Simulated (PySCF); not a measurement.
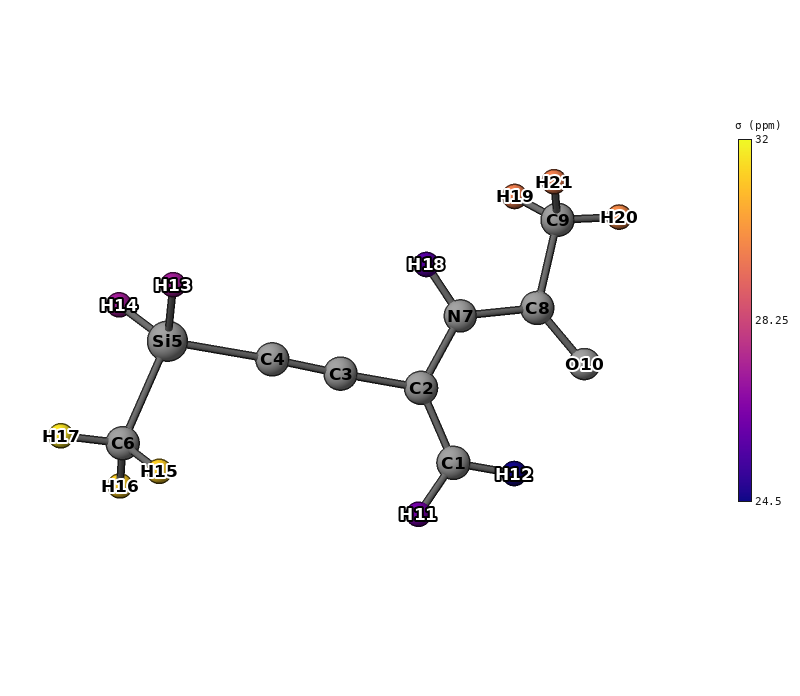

Atoms are coloured by their isotropic NMR shieldings (H only, the others grey). The geometry was computed by an optimisation with GFN2-xTB. No frequency run is at hand to confirm it as a minimum. Properties computed with GIAO PBE0/pcSseg-1 NMR shielding, non-relativistic, gas phase (PySCF 2.14.0).

List the isotropic NMR shieldings of the H atoms.

```csv
atom,σ (ppm)
H11,26.21
H12,24.56
H13,27.19
H14,27.20
H15,31.24
H16,31.24
H17,31.60
H18,25.70
H19,29.63
H20,29.88
H21,29.63
```

The geometry is semi-empirical. Around Si such bond lengths and angles can be off by a tenth of an ångström or more and by several degrees, and values that hang on the shape move with them.

The PBE0/pcSseg-1 NMR shielding run behind this (21 atoms in its input) took 63 s of wall time on one thread of Arm Neoverse V2, with a peak memory of 1 GiB. The host was shared with other jobs, which can slow a run.
